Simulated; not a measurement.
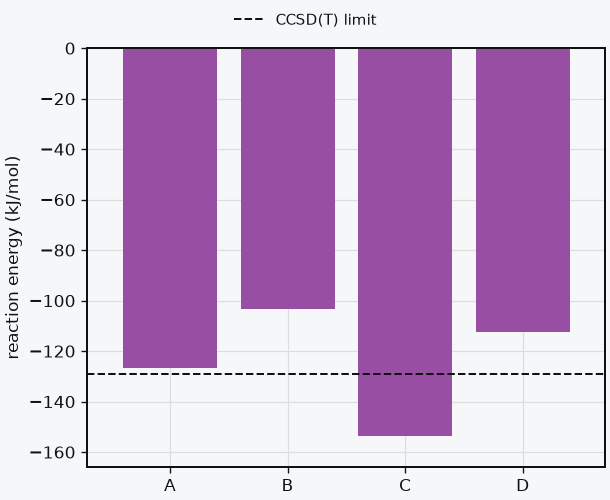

Electronic reaction energy of Si₃H₈O₂ (O[SiH2][SiH2]O[SiH3]) + CH₄O (CO) → CH₈O₂Si₂ (CO[SiH2]O[SiH3]) + SiH₄O (O[SiH3]) (SMILES in brackets) at several levels (functionals in def2-TZVPP unless a basis is named), isolated molecules at PBE0-D4 triple-zeta geometries, minima by their frequencies, no zero-point or thermal terms. The line is frozen-core CCSD(T) at the basis limit (MP2 extrapolated from triple and quadruple zeta, plus CCSD(T) less MP2 in a smaller set). No dispersion term is added to revPBE and PBE0.

The letters stand for HF/def2-TZVPP, PBE0, r2SCAN0-D4 and revPBE. Which is which?

Answer. A: r2SCAN0-D4 (−126.6 kJ/mol); B: revPBE (−103.3 kJ/mol); C: HF/def2-TZVPP (−153.5 kJ/mol); D: PBE0 (−112.6 kJ/mol).

Caveats: one conformer of each flexible molecule.
